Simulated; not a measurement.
## Molecular dynamics of WH2Cl5OF (part 1 of 3)

WH2Cl5OF, computed with RKS PBE/def2-SVP.

It belongs to a series of runs on one base structure; here: dynamics from the highest image of the converged band. Figures and captions count atoms from 1; the log counts them from 0 in places.

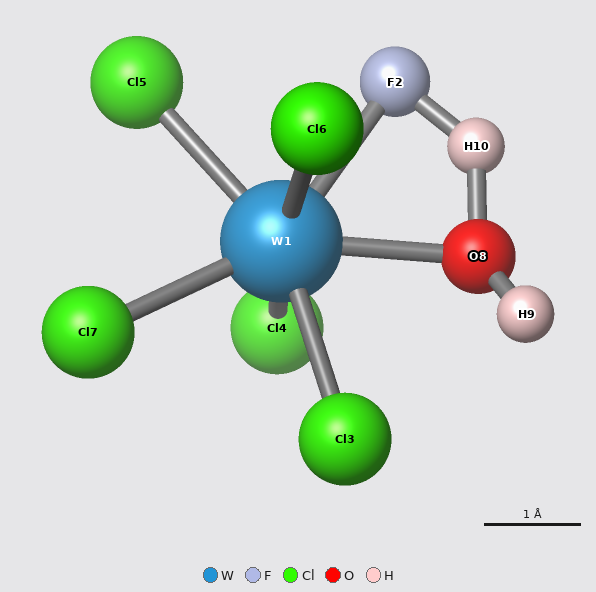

Fig. 1: The input geometry (ball-and-stick view, seen at a tilt; atoms are numbered from 1 in the order of the input). Sticks mark near contacts. Bond lengths as drawn: Cl–W 2.31 to 2.42 Å, F–H 1.12 Å, F–W 2.23 Å, H–O 0.98 to 1.23 Å and O–W 2.07 Å.

**Summary**

```json
{"quantity": "outcome", "value": "finished"}
{"quantity": "mean temperature over the second half", "value": "326 K"}
{"quantity": "trajectory", "value": "200 steps, 100 fs"}
{"quantity": "ensemble", "value": "nve"}
{"quantity": "temperature in the input", "value": "100.0 K"}
{"quantity": "time step", "value": "0.5 fs"}
{"quantity": "potential energy (last step)", "value": "−69189.6451 eV"}
{"quantity": "mean-field energy (last step)", "value": "−69189.6451 eV"}
{"quantity": "largest force (length of the vector) (last step)", "value": "1.455 eV/Å"}
{"quantity": "hardware", "value": "4 threads of Intel Xeon @ 2.60GHz (Ice Lake), 24 GiB of memory available, shared host"}
{"quantity": "wall time", "value": "7.1 min (CPU time 27 min)"}
{"quantity": "peak memory", "value": "0.29 GiB"}
```

So short a trajectory is not equilibrated.

**Input file**
```yaml
crystal:
  periodic: [false, false, false]
  atoms:
    - { symbol: W, position_ang: [0.164327, 0.255014, -0.075111] }
    - { symbol: F, position_ang: [-0.483408, 0.587849, 2.037379] }
    - { symbol: Cl, position_ang: [2.347937, 0.260837, -1.119358] }
    - { symbol: Cl, position_ang: [-0.17747, 2.519457, -0.372431] }
    - { symbol: Cl, position_ang: [-2.155309, -0.076388, 0.015468] }
    - { symbol: Cl, position_ang: [0.484052, -1.921754, 0.665666] }
    - { symbol: Cl, position_ang: [-0.278882, -0.312828, -2.293007] }
    - { symbol: O, position_ang: [1.540503, 0.833208, 1.356922] }
    - { symbol: H, position_ang: [2.490178, 0.634708, 1.230033] }
    - { symbol: H, position_ang: [0.619972, 0.747598, 2.167138] }
basis:
  gaussian: { orbitals: def2-SVP }
hamiltonian:
  xc: pbe
md:
  timestep: 0.5
  n_steps: 200
  ensemble: nve
  temperature: 100.0
  initial_velocities: maxwell_boltzmann
  seed: 6404
```

Command:
```bash
dft run input.yaml --threads 4 --pin off --max-ram 5120MiB --backend cpu --events-out ev --progress --plain --runs-dir out
```

**Output**
```
Engine: dft, x86_64-unknown-linux-gnu
Functional definition: PBE
  parameter kappa = 0.804
  parameter beta = 0.06672455060314922
  exchange = pbe_x(kappa = kappa, mu = beta*pi^2/3)
  correlation = pbe_c(beta = beta)
1689 factors; their error is unknown
mean field evaluation 1: about -69179.5151 eV, gradient 7.0e1 eV
mean field evaluation 2: about -68923.6575 eV, gradient 3.0e2 eV
mean field evaluation 4: about -69185.1333 eV, gradient 4.0e1 eV
mean field evaluation 8: about -69189.5073 eV, gradient 1.2e0 eV
mean field evaluation 16: about -69189.4093 eV, gradient 6.9e-3 eV
mean field -69189.40934886 eV, -2542.6638953045 hartree, gradient 4.7e-5 eV, S^2 0.000000; 2 other end points of the search recorded, 0 dependent functions left out
the calculation of the forces begins
reference -69189.40942316 eV, -2542.6638980352 hartree; 59, 59 occupied and 101, 101 virtual orbitals, 1689 factors
md step     0: t =     0.00 fs  T =   100.0 K  F+E_penalty+E_count = -69189.40934886 eV  E_kin = 0.103408 eV  conserved = -69189.30594086 eV  (62 SCF iters)
these checks for a lower state are left out or cut short: starts, cluster_reference, orbital_swaps, neighbouring_geometries, increment
1689 factors; their error is unknown
mean field evaluation 32: about -69189.5110 eV, gradient 1.5e0 eV
mean field -69189.40926228 eV, -2542.6638921227 hartree, gradient 1.9e-5 eV, S^2 0.000000; 0 other end points of the search recorded, 0 dependent functions left out
the calculation of the forces begins
reference -69189.40933658 eV, -2542.6638948533 hartree; 59, 59 occupied and 101, 101 virtual orbitals, 1689 factors
md step     1: t =     0.50 fs  T =    99.9 K  F+E_penalty+E_count = -69189.40926228 eV  E_kin = 0.103320 eV  conserved = -69189.30594196 eV  (35 SCF iters)
[... from here on the SCF iterations and repeated set-up lines of each step are left out, up to the last step ...]
md step     2: t =     1.00 fs  T =    99.5 K  F+E_penalty+E_count = -69189.40882542 eV  E_kin = 0.102885 eV  conserved = -69189.30594010 eV  (34 SCF iters)
md step     3: t =     1.50 fs  T =    98.8 K  F+E_penalty+E_count = -69189.40807897 eV  E_kin = 0.102143 eV  conserved = -69189.30593599 eV  (34 SCF iters)
md step     4: t =     2.00 fs  T =    97.8 K  F+E_penalty+E_count = -69189.40709957 eV  E_kin = 0.101169 eV  conserved = -69189.30593070 eV  (34 SCF iters)
md step     5: t =     2.50 fs  T =    96.8 K  F+E_penalty+E_count = -69189.40598152 eV  E_kin = 0.100056 eV  conserved = -69189.30592549 eV  (34 SCF iters)
md step     6: t =     3.00 fs  T =    95.6 K  F+E_penalty+E_count = -69189.40481755 eV  E_kin = 0.098897 eV  conserved = -69189.30592098 eV  (35 SCF iters)
md step     7: t =     3.50 fs  T =    94.5 K  F+E_penalty+E_count = -69189.40368694 eV  E_kin = 0.097770 eV  conserved = -69189.30591741 eV  (34 SCF iters)
md step     8: t =     4.00 fs  T =    93.5 K  F+E_penalty+E_count = -69189.40265281 eV  E_kin = 0.096738 eV  conserved = -69189.30591521 eV  (34 SCF iters)
md step     9: t =     4.50 fs  T =    92.7 K  F+E_penalty+E_count = -69189.40176399 eV  E_kin = 0.095852 eV  conserved = -69189.30591243 eV  (34 SCF iters)
md step    10: t =     5.00 fs  T =    92.0 K  F+E_penalty+E_count = -69189.40106645 eV  E_kin = 0.095157 eV  conserved = -69189.30590960 eV  (34 SCF iters)
md step    11: t =     5.50 fs  T =    91.6 K  F+E_penalty+E_count = -69189.40060325 eV  E_kin = 0.094696 eV  conserved = -69189.30590730 eV  (34 SCF iters)
md step    12: t =     6.00 fs  T =    91.4 K  F+E_penalty+E_count = -69189.40040860 eV  E_kin = 0.094502 eV  conserved = -69189.30590639 eV  (33 SCF iters)
md step    13: t =     6.50 fs  T =    91.5 K  F+E_penalty+E_count = -69189.40049361 eV  E_kin = 0.094585 eV  conserved = -69189.30590821 eV  (33 SCF iters)
md step    14: t =     7.00 fs  T =    91.8 K  F+E_penalty+E_count = -69189.40082786 eV  E_kin = 0.094914 eV  conserved = -69189.30591337 eV  (33 SCF iters)
md step    15: t =     7.50 fs  T =    92.3 K  F+E_penalty+E_count = -69189.40132895 eV  E_kin = 0.095407 eV  conserved = -69189.30592179 eV  (33 SCF iters)
md step    16: t =     8.00 fs  T =    92.8 K  F+E_penalty+E_count = -69189.40186618 eV  E_kin = 0.095934 eV  conserved = -69189.30593208 eV  (33 SCF iters)
md step    17: t =     8.50 fs  T =    93.2 K  F+E_penalty+E_count = -69189.40228253 eV  E_kin = 0.096341 eV  conserved = -69189.30594194 eV  (33 SCF iters)
md step    18: t =     9.00 fs  T =    93.3 K  F+E_penalty+E_count = -69189.40242953 eV  E_kin = 0.096480 eV  conserved = -69189.30594911 eV  (33 SCF iters)
md step    19: t =     9.50 fs  T =    93.1 K  F+E_penalty+E_count = -69189.40220314 eV  E_kin = 0.096251 eV  conserved = -69189.30595175 eV  (33 SCF iters)
md step    20: t =    10.00 fs  T =    92.5 K  F+E_penalty+E_count = -69189.40157003 eV  E_kin = 0.095621 eV  conserved = -69189.30594948 eV  (33 SCF iters)
md step    21: t =    10.50 fs  T =    91.5 K  F+E_penalty+E_count = -69189.40057458 eV  E_kin = 0.094632 eV  conserved = -69189.30594287 eV  (33 SCF iters)
md step    22: t =    11.00 fs  T =    90.3 K  F+E_penalty+E_count = -69189.39932769 eV  E_kin = 0.093394 eV  conserved = -69189.30593371 eV  (33 SCF iters)
md step    23: t =    11.50 fs  T =    89.0 K  F+E_penalty+E_count = -69189.39798059 eV  E_kin = 0.092057 eV  conserved = -69189.30592384 eV  (33 SCF iters)
md step    24: t =    12.00 fs  T =    87.8 K  F+E_penalty+E_count = -69189.39669441 eV  E_kin = 0.090779 eV  conserved = -69189.30591496 eV  (33 SCF iters)
md step    25: t =    12.50 fs  T =    86.7 K  F+E_penalty+E_count = -69189.39561320 eV  E_kin = 0.089705 eV  conserved = -69189.30590816 eV  (34 SCF iters)
md step    26: t =    13.00 fs  T =    86.0 K  F+E_penalty+E_count = -69189.39484629 eV  E_kin = 0.088942 eV  conserved = -69189.30590397 eV  (34 SCF iters)
md step    27: t =    13.50 fs  T =    85.6 K  F+E_penalty+E_count = -69189.39446092 eV  E_kin = 0.088558 eV  conserved = -69189.30590245 eV  (34 SCF iters)
md step    28: t =    14.00 fs  T =    85.7 K  F+E_penalty+E_count = -69189.39448198 eV  E_kin = 0.088579 eV  conserved = -69189.30590332 eV  (35 SCF iters)
md step    29: t =    14.50 fs  T =    86.1 K  F+E_penalty+E_count = -69189.39489494 eV  E_kin = 0.088988 eV  conserved = -69189.30590692 eV  (35 SCF iters)
md step    30: t =    15.00 fs  T =    86.8 K  F+E_penalty+E_count = -69189.39564525 eV  E_kin = 0.089732 eV  conserved = -69189.30591325 eV  (34 SCF iters)
md step    31: t =    15.50 fs  T =    87.7 K  F+E_penalty+E_count = -69189.39663798 eV  E_kin = 0.090716 eV  conserved = -69189.30592237 eV  (34 SCF iters)
md step    32: t =    16.00 fs  T =    88.8 K  F+E_penalty+E_count = -69189.39774002 eV  E_kin = 0.091807 eV  conserved = -69189.30593335 eV  (34 SCF iters)
md step    33: t =    16.50 fs  T =    89.8 K  F+E_penalty+E_count = -69189.39879489 eV  E_kin = 0.092851 eV  conserved = -69189.30594422 eV  (34 SCF iters)
md step    34: t =    17.00 fs  T =    90.6 K  F+E_penalty+E_count = -69189.39965447 eV  E_kin = 0.093703 eV  conserved = -69189.30595172 eV  (34 SCF iters)
md step    35: t =    17.50 fs  T =    91.2 K  F+E_penalty+E_count = -69189.40022664 eV  E_kin = 0.094274 eV  conserved = -69189.30595260 eV  (67 SCF iters)
md step    36: t =    18.00 fs  T =    91.5 K  F+E_penalty+E_count = -69189.40052385 eV  E_kin = 0.094579 eV  conserved = -69189.30594482 eV  (34 SCF iters)
md step    37: t =    18.50 fs  T =    91.6 K  F+E_penalty+E_count = -69189.40069239 eV  E_kin = 0.094763 eV  conserved = -69189.30592891 eV  (35 SCF iters)
md step    38: t =    19.00 fs  T =    92.0 K  F+E_penalty+E_count = -69189.40100166 eV  E_kin = 0.095093 eV  conserved = -69189.30590838 eV  (34 SCF iters)
md step    39: t =    19.50 fs  T =    92.7 K  F+E_penalty+E_count = -69189.40178582 eV  E_kin = 0.095897 eV  conserved = -69189.30588906 eV  (34 SCF iters)
md step    40: t =    20.00 fs  T =    94.3 K  F+E_penalty+E_count = -69189.40335030 eV  E_kin = 0.097472 eV  conserved = -69189.30587802 eV  (33 SCF iters)
md step    41: t =    20.50 fs  T =    96.7 K  F+E_penalty+E_count = -69189.40587026 eV  E_kin = 0.099991 eV  conserved = -69189.30587942 eV  (33 SCF iters)
md step    42: t =    21.00 fs  T =   100.0 K  F+E_penalty+E_count = -69189.40932423 eV  E_kin = 0.103431 eV  conserved = -69189.30589368 eV  (34 SCF iters)
md step    43: t =    21.50 fs  T =   104.0 K  F+E_penalty+E_count = -69189.41348741 eV  E_kin = 0.107570 eV  conserved = -69189.30591706 eV  (35 SCF iters)
md step    44: t =    22.00 fs  T =   108.4 K  F+E_penalty+E_count = -69189.41799023 eV  E_kin = 0.112047 eV  conserved = -69189.30594308 eV  (35 SCF iters)
md step    45: t =    22.50 fs  T =   112.6 K  F+E_penalty+E_count = -69189.42242047 eV  E_kin = 0.116456 eV  conserved = -69189.30596442 eV  (35 SCF iters)
md step    46: t =    23.00 fs  T =   116.5 K  F+E_penalty+E_count = -69189.42643384 eV  E_kin = 0.120458 eV  conserved = -69189.30597608 eV  (34 SCF iters)
md step    47: t =    23.50 fs  T =   119.8 K  F+E_penalty+E_count = -69189.42983457 eV  E_kin = 0.123858 eV  conserved = -69189.30597643 eV  (34 SCF iters)
md step    48: t =    24.00 fs  T =   122.5 K  F+E_penalty+E_count = -69189.43260601 eV  E_kin = 0.126639 eV  conserved = -69189.30596670 eV  (35 SCF iters)
md step    49: t =    24.50 fs  T =   124.7 K  F+E_penalty+E_count = -69189.43489137 eV  E_kin = 0.128941 eV  conserved = -69189.30595062 eV  (35 SCF iters)
md step    50: t =    25.00 fs  T =   126.7 K  F+E_penalty+E_count = -69189.43693762 eV  E_kin = 0.131005 eV  conserved = -69189.30593259 eV  (35 SCF iters)
md step    51: t =    25.50 fs  T =   128.7 K  F+E_penalty+E_count = -69189.43902659 eV  E_kin = 0.133110 eV  conserved = -69189.30591642 eV  (34 SCF iters)
md step    52: t =    26.00 fs  T =   131.0 K  F+E_penalty+E_count = -69189.44141364 eV  E_kin = 0.135509 eV  conserved = -69189.30590479 eV  (34 SCF iters)
md step    53: t =    26.50 fs  T =   133.8 K  F+E_penalty+E_count = -69189.44428504 eV  E_kin = 0.138386 eV  conserved = -69189.30589889 eV  (34 SCF iters)
md step    54: t =    27.00 fs  T =   137.2 K  F+E_penalty+E_count = -69189.44773721 eV  E_kin = 0.141838 eV  conserved = -69189.30589899 eV  (34 SCF iters)
md step    55: t =    27.50 fs  T =   141.1 K  F+E_penalty+E_count = -69189.45177160 eV  E_kin = 0.145867 eV  conserved = -69189.30590477 eV  (34 SCF iters)
md step    56: t =    28.00 fs  T =   145.4 K  F+E_penalty+E_count = -69189.45629944 eV  E_kin = 0.150384 eV  conserved = -69189.30591560 eV  (33 SCF iters)
md step    57: t =    28.50 fs  T =   150.1 K  F+E_penalty+E_count = -69189.46115290 eV  E_kin = 0.155222 eV  conserved = -69189.30593042 eV  (34 SCF iters)
md step    58: t =    29.00 fs  T =   154.9 K  F+E_penalty+E_count = -69189.46610440 eV  E_kin = 0.160157 eV  conserved = -69189.30594717 eV  (33 SCF iters)
md step    59: t =    29.50 fs  T =   159.5 K  F+E_penalty+E_count = -69189.47090011 eV  E_kin = 0.164937 eV  conserved = -69189.30596290 eV  (33 SCF iters)
md step    60: t =    30.00 fs  T =   163.8 K  F+E_penalty+E_count = -69189.47531007 eV  E_kin = 0.169337 eV  conserved = -69189.30597338 eV  (35 SCF iters)
md step    61: t =    30.50 fs  T =   167.5 K  F+E_penalty+E_count = -69189.47919333 eV  E_kin = 0.173219 eV  conserved = -69189.30597431 eV  (34 SCF iters)
md step    62: t =    31.00 fs  T =   170.8 K  F+E_penalty+E_count = -69189.48256301 eV  E_kin = 0.176600 eV  conserved = -69189.30596294 eV  (34 SCF iters)
md step    63: t =    31.50 fs  T =   173.8 K  F+E_penalty+E_count = -69189.48562605 eV  E_kin = 0.179687 eV  conserved = -69189.30593941 eV  (34 SCF iters)
md step    64: t =    32.00 fs  T =   176.8 K  F+E_penalty+E_count = -69189.48877208 eV  E_kin = 0.182863 eV  conserved = -69189.30590905 eV  (34 SCF iters)
md step    65: t =    32.50 fs  T =   180.5 K  F+E_penalty+E_count = -69189.49249095 eV  E_kin = 0.186610 eV  conserved = -69189.30588067 eV  (34 SCF iters)
md step    66: t =    33.00 fs  T =   185.1 K  F+E_penalty+E_count = -69189.49723362 eV  E_kin = 0.191369 eV  conserved = -69189.30586444 eV  (33 SCF iters)
md step    67: t =    33.50 fs  T =   190.9 K  F+E_penalty+E_count = -69189.50325663 eV  E_kin = 0.197389 eV  conserved = -69189.30586717 eV  (32 SCF iters)
md step    68: t =    34.00 fs  T =   197.9 K  F+E_penalty+E_count = -69189.51051542 eV  E_kin = 0.204626 eV  conserved = -69189.30588981 eV  (34 SCF iters)
md step    69: t =    34.50 fs  T =   205.7 K  F+E_penalty+E_count = -69189.51865485 eV  E_kin = 0.212729 eV  conserved = -69189.30592596 eV  (34 SCF iters)
md step    70: t =    35.00 fs  T =   213.9 K  F+E_penalty+E_count = -69189.52711067 eV  E_kin = 0.221147 eV  conserved = -69189.30596392 eV  (34 SCF iters)
md step    71: t =    35.50 fs  T =   221.7 K  F+E_penalty+E_count = -69189.53528650 eV  E_kin = 0.229294 eV  conserved = -69189.30599218 eV  (35 SCF iters)
md step    72: t =    36.00 fs  T =   228.9 K  F+E_penalty+E_count = -69189.54273696 eV  E_kin = 0.236734 eV  conserved = -69189.30600262 eV  (35 SCF iters)
md step    73: t =    36.50 fs  T =   235.3 K  F+E_penalty+E_count = -69189.54929608 eV  E_kin = 0.243303 eV  conserved = -69189.30599303 eV  (35 SCF iters)
md step    74: t =    37.00 fs  T =   240.9 K  F+E_penalty+E_count = -69189.55511310 eV  E_kin = 0.249146 eV  conserved = -69189.30596753 eV  (33 SCF iters)
md step    75: t =    37.50 fs  T =   246.3 K  F+E_penalty+E_count = -69189.56059157 eV  E_kin = 0.254657 eV  conserved = -69189.30593421 eV  (68 SCF iters)
md step    76: t =    38.00 fs  T =   251.8 K  F+E_penalty+E_count = -69189.56625895 eV  E_kin = 0.260356 eV  conserved = -69189.30590329 eV  (34 SCF iters)
md step    77: t =    38.50 fs  T =   257.9 K  F+E_penalty+E_count = -69189.57260345 eV  E_kin = 0.266719 eV  conserved = -69189.30588475 eV  (32 SCF iters)
md step    78: t =    39.00 fs  T =   265.0 K  F+E_penalty+E_count = -69189.57991891 eV  E_kin = 0.274034 eV  conserved = -69189.30588537 eV  (32 SCF iters)
md step    79: t =    39.50 fs  T =   273.0 K  F+E_penalty+E_count = -69189.58819786 eV  E_kin = 0.282290 eV  conserved = -69189.30590753 eV  (32 SCF iters)
md step    80: t =    40.00 fs  T =   281.6 K  F+E_penalty+E_count = -69189.59710094 eV  E_kin = 0.291154 eV  conserved = -69189.30594714 eV  (32 SCF iters)
md step    81: t =    40.50 fs  T =   290.1 K  F+E_penalty+E_count = -69189.60602577 eV  E_kin = 0.300032 eV  conserved = -69189.30599374 eV  (32 SCF iters)
md step    82: t =    41.00 fs  T =   298.1 K  F+E_penalty+E_count = -69189.61427596 eV  E_kin = 0.308244 eV  conserved = -69189.30603188 eV  (33 SCF iters)
md step    83: t =    41.50 fs  T =   304.9 K  F+E_penalty+E_count = -69189.62130276 eV  E_kin = 0.315257 eV  conserved = -69189.30604552 eV  (34 SCF iters)
```
